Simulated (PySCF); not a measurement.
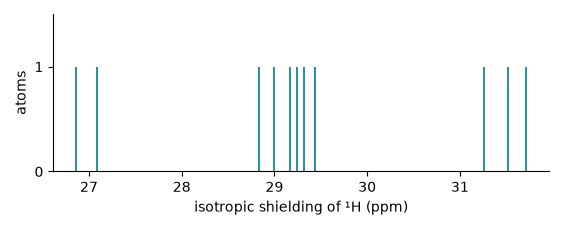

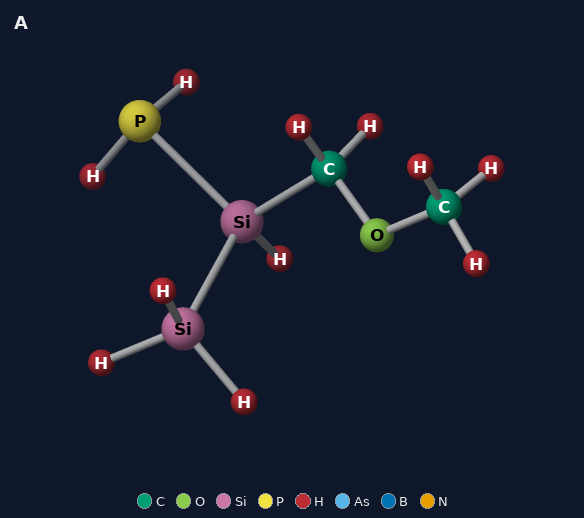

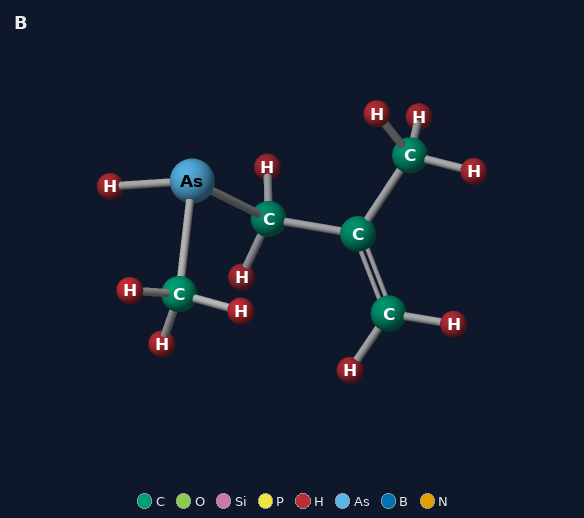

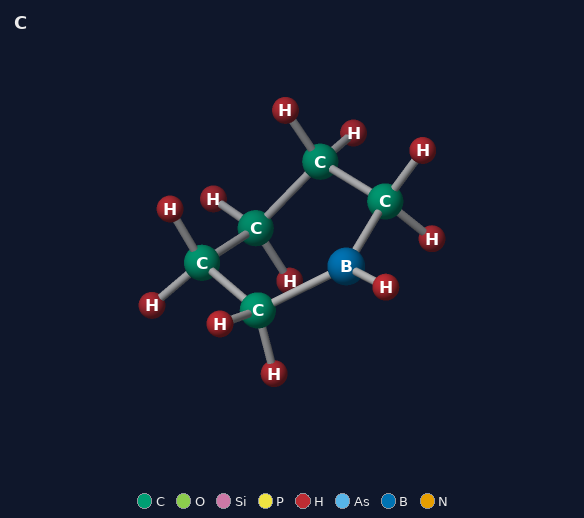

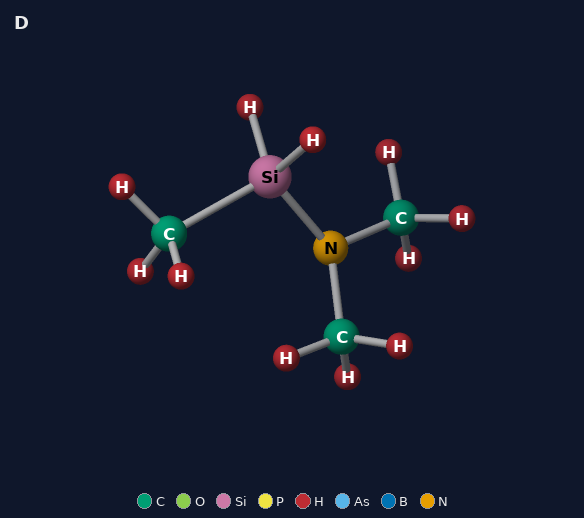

The sticks are computed shieldings of one of the molecules, for one fixed geometry (GFN2-xTB) with near-equal lines merged to their mean. Low shielding means a high chemical shift. Method: GIAO PBE0/pcSseg-1 NMR shielding, non-relativistic, gas phase (PySCF 2.14.0).

Match the spectrum to a structure.

D, `C[SiH2]N(C)C`. Its 11 H atoms give lines at 26.86, 27.09, 28.83, 28.99, 29.16, 29.24, 29.32, 29.43, 31.27, 31.52, 31.72 ppm.

The geometry is semi-empirical. Around B, Si such bond lengths and angles can be off by a tenth of an ångström or more and by several degrees, and values that hang on the shape move with them.

Timing: 4 timed runs behind this (PBE0/pcSseg-1 NMR shielding; inputs of 16 to 17 atoms) took 12 to 24 s of wall time each, on one thread (processor not recorded).
